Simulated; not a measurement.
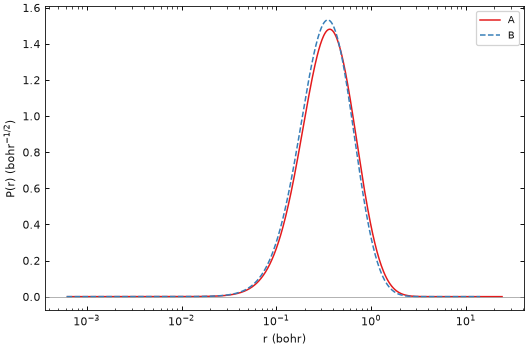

Two nuclei with the same 80 electrons, [Xe] 4f14 5d10 6s2, were computed: Hg; Pb²⁺. Method: scalar-relativistic Kohn-Sham, LB94 model potential, spin-unpolarised, spherical densities, finite nucleus; computed with the in-house radial solver.

The plot shows P(r) = r R(r) of the 4f orbital in both runs (large components where relativistic).

Question: Which curve belongs to which run?

Answer: A is Hg (⟨r⟩ = 0.480 bohr, eigenvalue −106.1 eV); B is Pb²⁺ (⟨r⟩ = 0.452 bohr, eigenvalue −162.0 eV). The larger nuclear charge pulls the orbital in.

Timing: of two timed runs behind this, the shorter took 6.1 s of wall time and the longer 8.8 s, on one thread (processor not recorded).
